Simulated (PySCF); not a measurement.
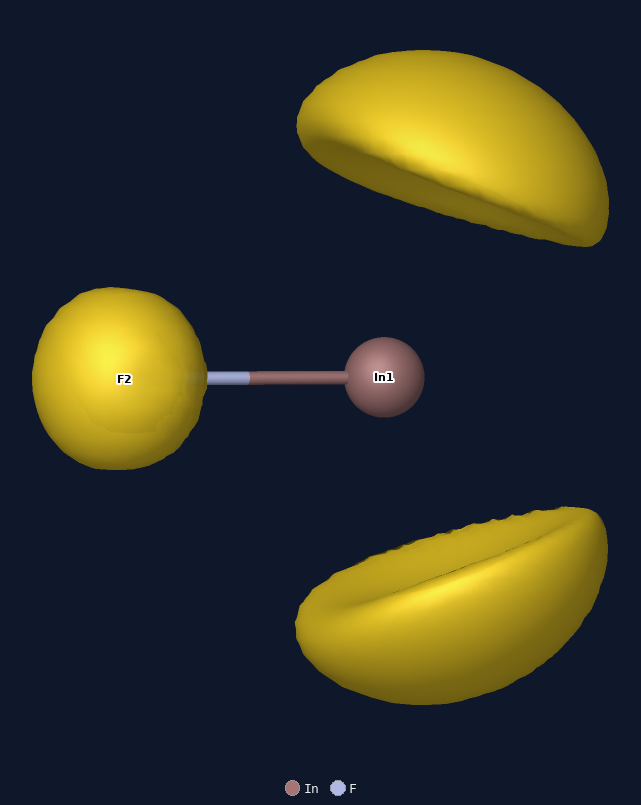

*InF (charge −1, doublet). Isosurface of the ELF at 0.8 (yellow), seen from one side. Only the valence region is drawn (cores and ρ < 0.01 e/Å³ removed).*

Core potentials replace the inner electrons of In.

Method: PySCF 2.14.0, PBE0/aug-cc-pVDZ(-PP), non-relativistic Hamiltonian with scalar-relativistic core potentials where named, at a bond length of 2.097 Å.

```xyz
2

In    0.0000    0.0000   -0.2975
F     0.0000    0.0000    1.7995
```

What do the ELF domains correspond to?

Answer. The ELF exceeds this value in two lobes on In, pointing away from the bonds (non-bonding electrons) and one region wrapped around F (its valence shell).

Values along some short contacts:
In–F (2.10 Å): the ELF peaks at about 0.85 in the valence shell of F, 0.6 Å from its nucleus, and drops to about 0.10 between the two atoms.
